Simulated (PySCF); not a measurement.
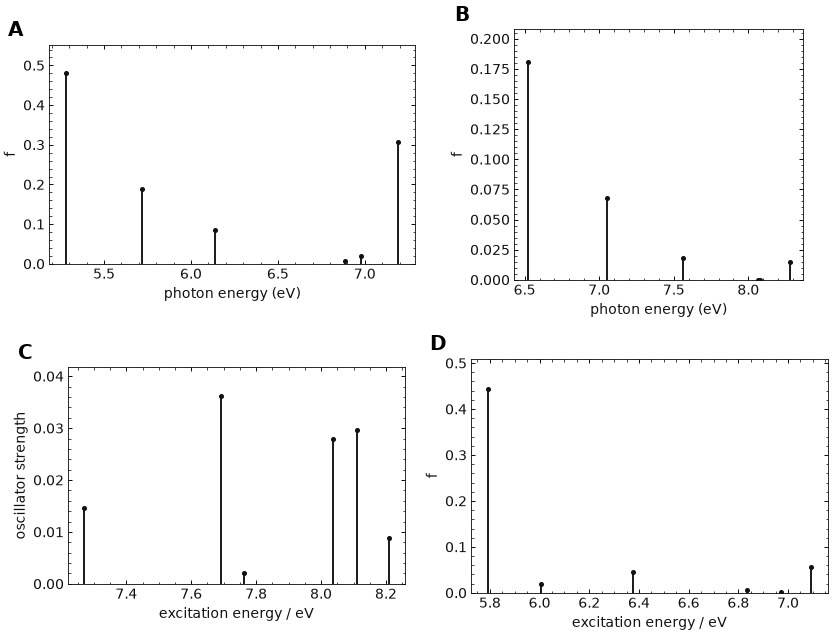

Vertical TDDFT excitations, ωB97X-D/def2-SVPD (IEF-PCM chloroform) with PySCF 2.14.0, at a PBE0-D3(BJ)/def2-SVP geometry (no frequency check). Each panel shows the lowest singlet states that were computed.

**Pair each panel with its molecule.**
1. C₄H₁₂AlN, SMILES C/C=C/[CH2][AlH2-][NH3+], singlet
2. C₄H₉ClOSi, SMILES CO[C@@H]1C[C@@H]1[SiH2]Cl
3. C₇H₁₀, SMILES C=CC(=C)/C=C\C
4. C₇H₁₀ (norbornene), SMILES C1=C[C@H]2CC[C@@H]1C2

A: 3 (S1 at 5.28 eV, brightest at 5.28 eV)
B: 4 (S1 at 6.52 eV, brightest at 6.52 eV)
C: 2 (S1 at 7.27 eV, brightest at 7.69 eV)
D: 1 (S1 at 5.79 eV, brightest at 5.79 eV)

Caveats, for all or some of the runs: core orbitals are frozen in the response; one conformer of a flexible molecule.

Cost: 4 timed runs behind this (TDDFT wB97X-D/def2-SVPD; inputs of 16 to 18 atoms) took 34 to 65 s of wall time each, on one thread of Arm Neoverse N1 or Arm Neoverse V2. The hosts were shared, so the times are rough.
